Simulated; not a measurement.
# States layer by layer in 1T-VF₂ bilayer

The density of states of 1T-VF₂ bilayer, projected onto the atoms of each layer (PBE+U-D3(BJ), 18 × 18 k-points in the plane). Symbols along the top name the layers, the dashed line is the valence edge. The brightest or darkest 1 % of values share one colour.

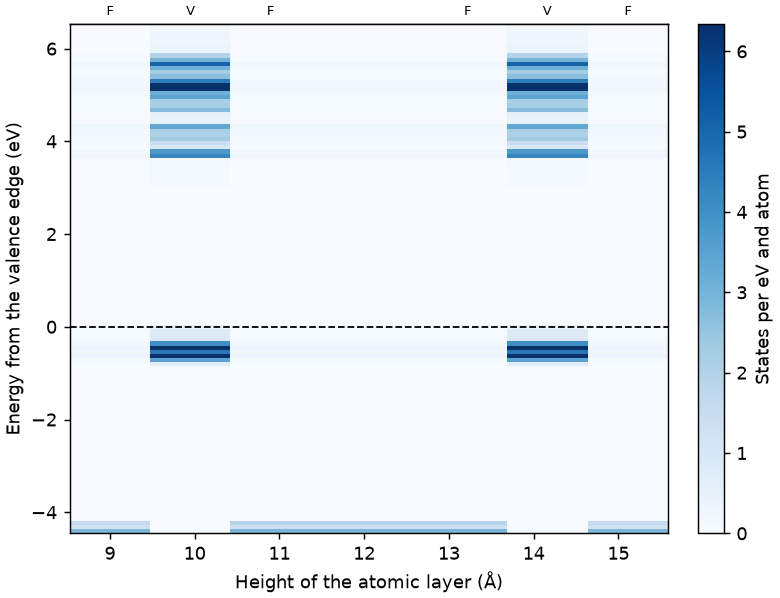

On this mesh of k-points the gap is 2.99 eV, and no layer has states in it. In the top 1 eV of the valence band the V layers at 10.0 and 14.2 Å have the most states per atom (2.53 per eV), in the lowest 1 eV of the conduction band the V layers at 10.0 and 14.2 Å (0.93). Whether such a sheet can be made isn't tested here.

Values given without a source come from calculations.

Run time: 27 s on 4 threads of Intel Xeon Platinum 8559C (Emerald Rapids), shared host (SCF, bands and DOS, PBE+U-D3(BJ), spin-polarised, VF2, 6 atoms, k-mesh 18×18×1, cutoff 420 eV).
